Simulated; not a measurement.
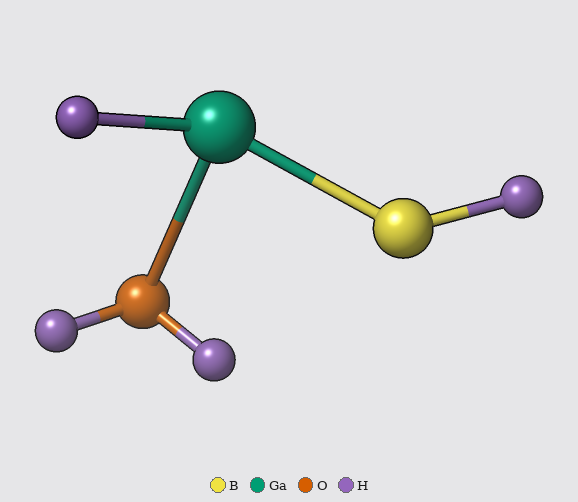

The computed structure is the end point of a PBE-D4/def2-SVP optimisation. No frequency run is at hand to confirm it as a minimum. Properties computed with RKS PBE-D4/def2-SVP.

What does the calculation give?

The species is BGaH4O.
- dipole moment: 2.36 D
- dispersion correction: −10.8 kJ/mol

The run behind this (7 atoms in its input) took 64 s of wall time on 2 threads of Arm Neoverse V1. The host was shared, and the program was a development build.
